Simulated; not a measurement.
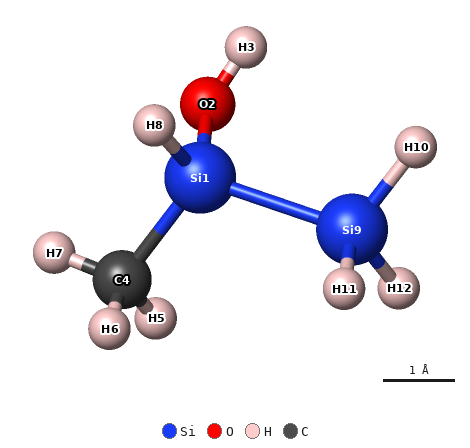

**Figure 1.** The structure as given in the input (ball-and-stick view, seen at a tilt; atoms are numbered from 1 in the order of the input). Bond lengths as drawn: C–H 1.09 to 1.10 Å, C–Si 1.90 Å, H–O 0.97 Å, H–Si 1.50 to 1.51 Å, O–Si 1.74 Å and Si–Si 2.37 Å.

# Run report: CH8OSi2, molecular dynamics (part 1 of 6)

System: CH8OSi2.
Method: RKS B3LYP-D4/6-31G.

It belongs to a series of runs on one base structure; here: dynamics from the start. Figures and captions count atoms from 1; the log counts them from 0 in places.

### The input
```yaml
crystal:
  periodic: [false, false, false]
  atoms:
    - { symbol: Si, position_ang: [0.012731, -0.039564, 0.076888] }
    - { symbol: O, position_ang: [0.309898, -0.266273, 1.779854] }
    - { symbol: H, position_ang: [-0.39991, -0.43463, 2.420659] }
    - { symbol: C, position_ang: [1.738658, 0.15792, -0.689933] }
    - { symbol: H, position_ang: [2.325873, -0.753788, -0.54442] }
    - { symbol: H, position_ang: [1.667787, 0.362231, -1.763775] }
    - { symbol: H, position_ang: [2.266462, 0.987256, -0.20857] }
    - { symbol: H, position_ang: [-0.802753, 1.215626, -0.147959] }
    - { symbol: Si, position_ang: [-1.170095, -1.880526, -0.844346] }
    - { symbol: H, position_ang: [-2.477983, -2.100912, -0.131534] }
    - { symbol: H, position_ang: [-1.472119, -1.630276, -2.297956] }
    - { symbol: H, position_ang: [-0.365548, -3.146964, -0.743208] }
basis:
  gaussian: { orbitals: "6-31G" }
hamiltonian:
  xc: b3lyp
  dispersion: d4
md:
  timestep: 0.25
  n_steps: 300
  ensemble: nve
  temperature: 300.0
  initial_velocities: maxwell_boltzmann
  seed: 578001
```

Run on 1 thread of Arm Neoverse V1, 24 GiB of memory available, shared host.

Launched with:
```bash
dft run input.yaml --threads 1 --pin off --max-ram 2048MiB --backend cpu --events-out ev --progress --plain --runs-dir out
```

### The program's output
```
Engine: dft, aarch64-unknown-linux-gnu
Functional definition: B3LYP
  parameter a0 = 0.2
  parameter ax = 0.72
  parameter ac = 0.81
  exchange = (1 - a0 - ax)*slater_x + ax*b88_x + a0*exact_x
  correlation = (1 - ac)*vwn_rpa_c + ac*lyp_c
793 factors; integrals over basis functions are off by at most 1.7e-4 eV
mean field evaluation 1: about -18960.3582 eV, gradient 6.2e1 eV
mean field evaluation 2: about -18943.5005 eV, gradient 1.1e2 eV
mean field evaluation 4: about -18968.2149 eV, gradient 5.4e0 eV
mean field evaluation 8: about -18968.3141 eV, gradient 4.6e-2 eV
mean field -18968.31407417 eV, -697.0726850406 hartree, gradient 5.8e-5 eV, S^2 0.000000; 0 other end points of the search recorded, 0 dependent functions left out
the calculation of the forces begins
reference -18968.31433571 eV, -697.0726946522 hartree; 25, 25 occupied and 35, 35 virtual orbitals, 793 factors
md step     0: t =     0.00 fs  T =   300.0 K  F+E_penalty+E_count = -18968.69754000 eV  E_kin = 0.387780 eV  conserved = -18968.30976000 eV  (24 SCF iters)
these checks for a lower state are left out or cut short: starts, cluster_reference, orbital_swaps, neighbouring_geometries, increment
793 factors; integrals over basis functions are off by at most 1.7e-4 eV
mean field evaluation 16: about -18968.2830 eV, gradient 3.9e-1 eV
mean field -18968.31225968 eV, -697.0726183593 hartree, gradient 1.5e-5 eV, S^2 0.000000; 0 other end points of the search recorded, 0 dependent functions left out
the calculation of the forces begins
reference -18968.31252137 eV, -697.0726279762 hartree; 25, 25 occupied and 35, 35 virtual orbitals, 793 factors
md step     1: t =     0.25 fs  T =   298.7 K  F+E_penalty+E_count = -18968.69581054 eV  E_kin = 0.386059 eV  conserved = -18968.30975172 eV  (24 SCF iters)
[... from here on the SCF iterations and repeated set-up lines of each step are left out, up to the last step ...]
md step     2: t =     0.50 fs  T =   294.8 K  F+E_penalty+E_count = -18968.69076353 eV  E_kin = 0.381031 eV  conserved = -18968.30973248 eV  (24 SCF iters)
md step     3: t =     0.75 fs  T =   288.6 K  F+E_penalty+E_count = -18968.68269840 eV  E_kin = 0.372994 eV  conserved = -18968.30970430 eV  (24 SCF iters)
md step     4: t =     1.00 fs  T =   280.4 K  F+E_penalty+E_count = -18968.67205955 eV  E_kin = 0.362390 eV  conserved = -18968.30966944 eV  (24 SCF iters)
md step     5: t =     1.25 fs  T =   270.6 K  F+E_penalty+E_count = -18968.65939552 eV  E_kin = 0.349764 eV  conserved = -18968.30963125 eV  (23 SCF iters)
md step     6: t =     1.50 fs  T =   259.7 K  F+E_penalty+E_count = -18968.64531192 eV  E_kin = 0.335720 eV  conserved = -18968.30959237 eV  (23 SCF iters)
md step     7: t =     1.75 fs  T =   248.2 K  F+E_penalty+E_count = -18968.63042699 eV  E_kin = 0.320872 eV  conserved = -18968.30955533 eV  (23 SCF iters)
md step     8: t =     2.00 fs  T =   236.6 K  F+E_penalty+E_count = -18968.61532960 eV  E_kin = 0.305807 eV  conserved = -18968.30952213 eV  (23 SCF iters)
md step     9: t =     2.25 fs  T =   225.2 K  F+E_penalty+E_count = -18968.60054469 eV  E_kin = 0.291049 eV  conserved = -18968.30949555 eV  (22 SCF iters)
md step    10: t =     2.50 fs  T =   214.3 K  F+E_penalty+E_count = -18968.58650133 eV  E_kin = 0.277026 eV  conserved = -18968.30947565 eV  (22 SCF iters)
md step    11: t =     2.75 fs  T =   204.3 K  F+E_penalty+E_count = -18968.57351653 eV  E_kin = 0.264053 eV  conserved = -18968.30946368 eV  (22 SCF iters)
md step    12: t =     3.00 fs  T =   195.2 K  F+E_penalty+E_count = -18968.56178230 eV  E_kin = 0.252322 eV  conserved = -18968.30946004 eV  (23 SCF iters)
md step    13: t =     3.25 fs  T =   187.1 K  F+E_penalty+E_count = -18968.55136310 eV  E_kin = 0.241900 eV  conserved = -18968.30946337 eV  (22 SCF iters)
md step    14: t =     3.50 fs  T =   180.1 K  F+E_penalty+E_count = -18968.54220638 eV  E_kin = 0.232733 eV  conserved = -18968.30947317 eV  (22 SCF iters)
md step    15: t =     3.75 fs  T =   173.8 K  F+E_penalty+E_count = -18968.53415744 eV  E_kin = 0.224670 eV  conserved = -18968.30948780 eV  (22 SCF iters)
md step    16: t =     4.00 fs  T =   168.3 K  F+E_penalty+E_count = -18968.52698522 eV  E_kin = 0.217480 eV  conserved = -18968.30950520 eV  (22 SCF iters)
md step    17: t =     4.25 fs  T =   163.2 K  F+E_penalty+E_count = -18968.52041434 eV  E_kin = 0.210891 eV  conserved = -18968.30952331 eV  (22 SCF iters)
md step    18: t =     4.50 fs  T =   158.3 K  F+E_penalty+E_count = -18968.51416051 eV  E_kin = 0.204621 eV  conserved = -18968.30953971 eV  (24 SCF iters)
md step    19: t =     4.75 fs  T =   153.5 K  F+E_penalty+E_count = -18968.50796837 eV  E_kin = 0.198416 eV  conserved = -18968.30955274 eV  (23 SCF iters)
md step    20: t =     5.00 fs  T =   148.6 K  F+E_penalty+E_count = -18968.50164328 eV  E_kin = 0.192083 eV  conserved = -18968.30955978 eV  (25 SCF iters)
md step    21: t =     5.25 fs  T =   143.5 K  F+E_penalty+E_count = -18968.49508052 eV  E_kin = 0.185520 eV  conserved = -18968.30956026 eV  (23 SCF iters)
md step    22: t =     5.50 fs  T =   138.3 K  F+E_penalty+E_count = -18968.48827833 eV  E_kin = 0.178724 eV  conserved = -18968.30955420 eV  (24 SCF iters)
md step    23: t =     5.75 fs  T =   132.9 K  F+E_penalty+E_count = -18968.48133827 eV  E_kin = 0.171796 eV  conserved = -18968.30954256 eV  (24 SCF iters)
md step    24: t =     6.00 fs  T =   127.6 K  F+E_penalty+E_count = -18968.47444962 eV  E_kin = 0.164922 eV  conserved = -18968.30952722 eV  (24 SCF iters)
md step    25: t =     6.25 fs  T =   122.5 K  F+E_penalty+E_count = -18968.46785941 eV  E_kin = 0.158349 eV  conserved = -18968.30951066 eV  (22 SCF iters)
md step    26: t =     6.50 fs  T =   117.9 K  F+E_penalty+E_count = -18968.46183298 eV  E_kin = 0.152337 eV  conserved = -18968.30949562 eV  (23 SCF iters)
md step    27: t =     6.75 fs  T =   113.8 K  F+E_penalty+E_count = -18968.45661110 eV  E_kin = 0.147127 eV  conserved = -18968.30948455 eV  (22 SCF iters)
md step    28: t =     7.00 fs  T =   110.5 K  F+E_penalty+E_count = -18968.45237197 eV  E_kin = 0.142892 eV  conserved = -18968.30947958 eV  (22 SCF iters)
md step    29: t =     7.25 fs  T =   108.1 K  F+E_penalty+E_count = -18968.44920229 eV  E_kin = 0.139722 eV  conserved = -18968.30948071 eV  (23 SCF iters)
md step    30: t =     7.50 fs  T =   106.5 K  F+E_penalty+E_count = -18968.44708767 eV  E_kin = 0.137600 eV  conserved = -18968.30948796 eV  (23 SCF iters)
md step    31: t =     7.75 fs  T =   105.5 K  F+E_penalty+E_count = -18968.44591591 eV  E_kin = 0.136416 eV  conserved = -18968.30950012 eV  (23 SCF iters)
md step    32: t =     8.00 fs  T =   105.2 K  F+E_penalty+E_count = -18968.44549628 eV  E_kin = 0.135981 eV  conserved = -18968.30951538 eV  (23 SCF iters)
md step    33: t =     8.25 fs  T =   105.3 K  F+E_penalty+E_count = -18968.44558831 eV  E_kin = 0.136057 eV  conserved = -18968.30953167 eV  (23 SCF iters)
md step    34: t =     8.50 fs  T =   105.5 K  F+E_penalty+E_count = -18968.44593436 eV  E_kin = 0.136388 eV  conserved = -18968.30954681 eV  (23 SCF iters)
md step    35: t =     8.75 fs  T =   105.8 K  F+E_penalty+E_count = -18968.44629187 eV  E_kin = 0.136732 eV  conserved = -18968.30955946 eV  (23 SCF iters)
md step    36: t =     9.00 fs  T =   105.9 K  F+E_penalty+E_count = -18968.44645907 eV  E_kin = 0.136891 eV  conserved = -18968.30956837 eV  (22 SCF iters)
md step    37: t =     9.25 fs  T =   105.8 K  F+E_penalty+E_count = -18968.44629430 eV  E_kin = 0.136722 eV  conserved = -18968.30957271 eV  (22 SCF iters)
md step    38: t =     9.50 fs  T =   105.3 K  F+E_penalty+E_count = -18968.44572769 eV  E_kin = 0.136155 eV  conserved = -18968.30957239 eV  (23 SCF iters)
md step    39: t =     9.75 fs  T =   104.6 K  F+E_penalty+E_count = -18968.44476423 eV  E_kin = 0.135197 eV  conserved = -18968.30956756 eV  (22 SCF iters)
md step    40: t =    10.00 fs  T =   103.6 K  F+E_penalty+E_count = -18968.44348103 eV  E_kin = 0.133922 eV  conserved = -18968.30955880 eV  (22 SCF iters)
md step    41: t =    10.25 fs  T =   102.5 K  F+E_penalty+E_count = -18968.44201865 eV  E_kin = 0.132472 eV  conserved = -18968.30954688 eV  (23 SCF iters)
md step    42: t =    10.50 fs  T =   101.4 K  F+E_penalty+E_count = -18968.44056812 eV  E_kin = 0.131035 eV  conserved = -18968.30953276 eV  (26 SCF iters)
md step    43: t =    10.75 fs  T =   100.4 K  F+E_penalty+E_count = -18968.43935475 eV  E_kin = 0.129837 eV  conserved = -18968.30951778 eV  (23 SCF iters)
md step    44: t =    11.00 fs  T =    99.9 K  F+E_penalty+E_count = -18968.43861866 eV  E_kin = 0.129116 eV  conserved = -18968.30950303 eV  (22 SCF iters)
md step    45: t =    11.25 fs  T =    99.9 K  F+E_penalty+E_count = -18968.43859481 eV  E_kin = 0.129105 eV  conserved = -18968.30948943 eV  (23 SCF iters)
md step    46: t =    11.50 fs  T =   100.6 K  F+E_penalty+E_count = -18968.43949413 eV  E_kin = 0.130015 eV  conserved = -18968.30947895 eV  (22 SCF iters)
md step    47: t =    11.75 fs  T =   102.1 K  F+E_penalty+E_count = -18968.44148258 eV  E_kin = 0.132010 eV  conserved = -18968.30947219 eV  (23 SCF iters)
md step    48: t =    12.00 fs  T =   104.6 K  F+E_penalty+E_count = -18968.44466730 eV  E_kin = 0.135198 eV  conserved = -18968.30946978 eV  (23 SCF iters)
md step    49: t =    12.25 fs  T =   108.0 K  F+E_penalty+E_count = -18968.44908585 eV  E_kin = 0.139614 eV  conserved = -18968.30947210 eV  (23 SCF iters)
md step    50: t =    12.50 fs  T =   112.3 K  F+E_penalty+E_count = -18968.45470140 eV  E_kin = 0.145222 eV  conserved = -18968.30947892 eV  (23 SCF iters)
md step    51: t =    12.75 fs  T =   117.5 K  F+E_penalty+E_count = -18968.46140603 eV  E_kin = 0.151916 eV  conserved = -18968.30948979 eV  (22 SCF iters)
md step    52: t =    13.00 fs  T =   123.4 K  F+E_penalty+E_count = -18968.46903018 eV  E_kin = 0.159527 eV  conserved = -18968.30950347 eV  (23 SCF iters)
md step    53: t =    13.25 fs  T =   129.8 K  F+E_penalty+E_count = -18968.47736007 eV  E_kin = 0.167841 eV  conserved = -18968.30951862 eV  (22 SCF iters)
md step    54: t =    13.50 fs  T =   136.6 K  F+E_penalty+E_count = -18968.48615935 eV  E_kin = 0.176626 eV  conserved = -18968.30953367 eV  (22 SCF iters)
md step    55: t =    13.75 fs  T =   143.6 K  F+E_penalty+E_count = -18968.49519323 eV  E_kin = 0.185646 eV  conserved = -18968.30954709 eV  (23 SCF iters)
md step    56: t =    14.00 fs  T =   150.6 K  F+E_penalty+E_count = -18968.50425141 eV  E_kin = 0.194694 eV  conserved = -18968.30955780 eV  (24 SCF iters)
md step    57: t =    14.25 fs  T =   157.5 K  F+E_penalty+E_count = -18968.51316495 eV  E_kin = 0.203600 eV  conserved = -18968.30956480 eV  (23 SCF iters)
md step    58: t =    14.50 fs  T =   164.2 K  F+E_penalty+E_count = -18968.52181654 eV  E_kin = 0.212247 eV  conserved = -18968.30956907 eV  (23 SCF iters)
md step    59: t =    14.75 fs  T =   170.6 K  F+E_penalty+E_count = -18968.53013507 eV  E_kin = 0.220564 eV  conserved = -18968.30957104 eV  (23 SCF iters)
md step    60: t =    15.00 fs  T =   176.8 K  F+E_penalty+E_count = -18968.53808325 eV  E_kin = 0.228511 eV  conserved = -18968.30957226 eV  (23 SCF iters)
md step    61: t =    15.25 fs  T =   182.6 K  F+E_penalty+E_count = -18968.54563363 eV  E_kin = 0.236059 eV  conserved = -18968.30957452 eV  (23 SCF iters)
md step    62: t =    15.50 fs  T =   188.1 K  F+E_penalty+E_count = -18968.55274142 eV  E_kin = 0.243162 eV  conserved = -18968.30957940 eV  (23 SCF iters)
md step    63: t =    15.75 fs  T =   193.2 K  F+E_penalty+E_count = -18968.55932048 eV  E_kin = 0.249733 eV  conserved = -18968.30958796 eV  (23 SCF iters)
md step    64: t =    16.00 fs  T =   197.8 K  F+E_penalty+E_count = -18968.56522880 eV  E_kin = 0.255629 eV  conserved = -18968.30960017 eV  (23 SCF iters)
md step    65: t =    16.25 fs  T =   201.7 K  F+E_penalty+E_count = -18968.57026961 eV  E_kin = 0.260655 eV  conserved = -18968.30961475 eV  (25 SCF iters)
md step    66: t =    16.50 fs  T =   204.7 K  F+E_penalty+E_count = -18968.57420979 eV  E_kin = 0.264580 eV  conserved = -18968.30962966 eV  (22 SCF iters)
md step    67: t =    16.75 fs  T =   206.7 K  F+E_penalty+E_count = -18968.57681215 eV  E_kin = 0.267170 eV  conserved = -18968.30964189 eV  (22 SCF iters)
md step    68: t =    17.00 fs  T =   207.5 K  F+E_penalty+E_count = -18968.57787858 eV  E_kin = 0.268229 eV  conserved = -18968.30964945 eV  (22 SCF iters)
md step    69: t =    17.25 fs  T =   207.1 K  F+E_penalty+E_count = -18968.57728994 eV  E_kin = 0.267640 eV  conserved = -18968.30964969 eV  (23 SCF iters)
md step    70: t =    17.50 fs  T =   205.3 K  F+E_penalty+E_count = -18968.57504205 eV  E_kin = 0.265401 eV  conserved = -18968.30964148 eV  (23 SCF iters)
md step    71: t =    17.75 fs  T =   202.4 K  F+E_penalty+E_count = -18968.57126442 eV  E_kin = 0.261640 eV  conserved = -18968.30962467 eV  (23 SCF iters)
md step    72: t =    18.00 fs  T =   198.5 K  F+E_penalty+E_count = -18968.56622165 eV  E_kin = 0.256621 eV  conserved = -18968.30960042 eV  (22 SCF iters)
md step    73: t =    18.25 fs  T =   194.0 K  F+E_penalty+E_count = -18968.56029541 eV  E_kin = 0.250725 eV  conserved = -18968.30957056 eV  (23 SCF iters)
md step    74: t =    18.50 fs  T =   189.1 K  F+E_penalty+E_count = -18968.55395227 eV  E_kin = 0.244414 eV  conserved = -18968.30953870 eV  (23 SCF iters)
md step    75: t =    18.75 fs  T =   184.3 K  F+E_penalty+E_count = -18968.54769696 eV  E_kin = 0.238190 eV  conserved = -18968.30950740 eV  (22 SCF iters)
md step    76: t =    19.00 fs  T =   179.9 K  F+E_penalty+E_count = -18968.54202528 eV  E_kin = 0.232545 eV  conserved = -18968.30947978 eV  (22 SCF iters)
md step    77: t =    19.25 fs  T =   176.3 K  F+E_penalty+E_count = -18968.53737562 eV  E_kin = 0.227917 eV  conserved = -18968.30945837 eV  (22 SCF iters)
md step    78: t =    19.50 fs  T =   173.8 K  F+E_penalty+E_count = -18968.53408844 eV  E_kin = 0.224643 eV  conserved = -18968.30944516 eV  (22 SCF iters)
md step    79: t =    19.75 fs  T =   172.5 K  F+E_penalty+E_count = -18968.53237566 eV  E_kin = 0.222935 eV  conserved = -18968.30944109 eV  (23 SCF iters)
md step    80: t =    20.00 fs  T =   172.4 K  F+E_penalty+E_count = -18968.53230380 eV  E_kin = 0.222857 eV  conserved = -18968.30944644 eV  (23 SCF iters)
md step    81: t =    20.25 fs  T =   173.5 K  F+E_penalty+E_count = -18968.53378996 eV  E_kin = 0.224329 eV  conserved = -18968.30946058 eV  (23 SCF iters)
md step    82: t =    20.50 fs  T =   175.7 K  F+E_penalty+E_count = -18968.53661097 eV  E_kin = 0.227129 eV  conserved = -18968.30948224 eV  (23 SCF iters)
md step    83: t =    20.75 fs  T =   178.6 K  F+E_penalty+E_count = -18968.54042340 eV  E_kin = 0.230914 eV  conserved = -18968.30950966 eV  (23 SCF iters)
md step    84: t =    21.00 fs  T =   182.0 K  F+E_penalty+E_count = -18968.54479170 eV  E_kin = 0.235251 eV  conserved = -18968.30954028 eV  (22 SCF iters)
md step    85: t =    21.25 fs  T =   185.4 K  F+E_penalty+E_count = -18968.54922442 eV  E_kin = 0.239652 eV  conserved = -18968.30957235 eV  (24 SCF iters)
md step    86: t =    21.50 fs  T =   188.5 K  F+E_penalty+E_count = -18968.55321060 eV  E_kin = 0.243607 eV  conserved = -18968.30960313 eV  (23 SCF iters)
md step    87: t =    21.75 fs  T =   190.8 K  F+E_penalty+E_count = -18968.55626067 eV  E_kin = 0.246630 eV  conserved = -18968.30963019 eV  (24 SCF iters)
md step    88: t =    22.00 fs  T =   192.1 K  F+E_penalty+E_count = -18968.55794491 eV  E_kin = 0.248293 eV  conserved = -18968.30965141 eV  (26 SCF iters)
md step    89: t =    22.25 fs  T =   192.1 K  F+E_penalty+E_count = -18968.55792858 eV  E_kin = 0.248264 eV  conserved = -18968.30966485 eV  (23 SCF iters)
md step    90: t =    22.50 fs  T =   190.6 K  F+E_penalty+E_count = -18968.55600170 eV  E_kin = 0.246332 eV  conserved = -18968.30966924 eV  (23 SCF iters)
md step    91: t =    22.75 fs  T =   187.6 K  F+E_penalty+E_count = -18968.55209969 eV  E_kin = 0.242435 eV  conserved = -18968.30966426 eV  (23 SCF iters)
md step    92: t =    23.00 fs  T =   183.1 K  F+E_penalty+E_count = -18968.54631108 eV  E_kin = 0.236661 eV  conserved = -18968.30964975 eV  (23 SCF iters)
md step    93: t =    23.25 fs  T =   177.4 K  F+E_penalty+E_count = -18968.53887291 eV  E_kin = 0.229246 eV  conserved = -18968.30962725 eV  (23 SCF iters)
md step    94: t =    23.50 fs  T =   170.6 K  F+E_penalty+E_count = -18968.53014801 eV  E_kin = 0.220549 eV  conserved = -18968.30959942 eV  (23 SCF iters)
md step    95: t =    23.75 fs  T =   163.3 K  F+E_penalty+E_count = -18968.52058607 eV  E_kin = 0.211017 eV  conserved = -18968.30956892 eV  (23 SCF iters)
md step    96: t =    24.00 fs  T =   155.6 K  F+E_penalty+E_count = -18968.51067493 eV  E_kin = 0.201135 eV  conserved = -18968.30953990 eV  (23 SCF iters)
md step    97: t =    24.25 fs  T =   148.0 K  F+E_penalty+E_count = -18968.50088169 eV  E_kin = 0.191366 eV  conserved = -18968.30951549 eV  (23 SCF iters)
md step    98: t =    24.50 fs  T =   140.9 K  F+E_penalty+E_count = -18968.49159901 eV  E_kin = 0.182100 eV  conserved = -18968.30949855 eV  (23 SCF iters)
md step    99: t =    24.75 fs  T =   134.3 K  F+E_penalty+E_count = -18968.48310055 eV  E_kin = 0.173610 eV  conserved = -18968.30949065 eV  (23 SCF iters)
md step   100: t =    25.00 fs  T =   128.4 K  F+E_penalty+E_count = -18968.47551590 eV  E_kin = 0.166024 eV  conserved = -18968.30949198 eV  (23 SCF iters)
md step   101: t =    25.25 fs  T =   123.3 K  F+E_penalty+E_count = -18968.46882826 eV  E_kin = 0.159327 eV  conserved = -18968.30950131 eV  (22 SCF iters)
```

Cost: the B3LYP-D4/6-31G dynamics run behind this (12 atoms in its input) took 17 min of wall time on one thread of Arm Neoverse V1. The machine was shared, so the time is rough. The program was a development build.
